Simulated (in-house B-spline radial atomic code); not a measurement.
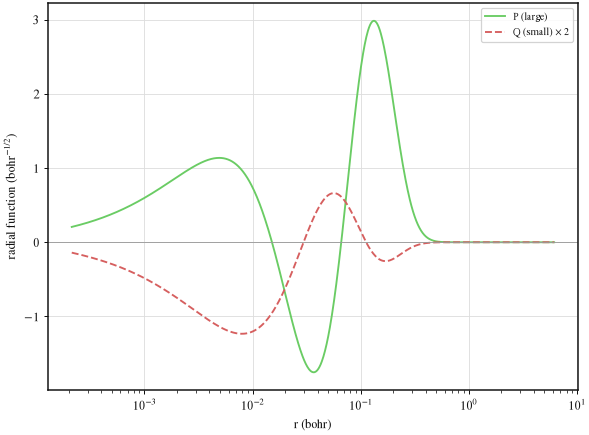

Pu³⁺ (Z = 94, 91 electrons); electrons: [Ne] 3s1 3p6 3d10 4s2 4p6 4d10 4f14 5s2 5p6 5d10 5f6 6s2 6p6 (open shells shared over both j by 2j + 1). Computed with an in-house B-spline radial code: Dirac-Coulomb LDA (Slater, VWN5), spherical fractional occupations, Fermi nucleus, basis-set limit.

The plot shows the large and small radial components of one occupied spinor.

Which spinor (n, l, j) is it?

It is 3s1/2. The spinor has κ = −1: the large component has l = 0 and 2 radial nodes (r = 0.0151 and 0.0661 bohr), the small one has l = 1. The small component carries 1.1 % of the norm; ⟨r⟩ = 0.142 bohr and the eigenvalue is −5933 eV. The nodes of P give n − l − 1 and its extent picks the shell; Q has as many nodes as P for κ < 0 and one more for κ > 0.

The calculation behind this took 1.1 s of wall time on one thread (processor not recorded).
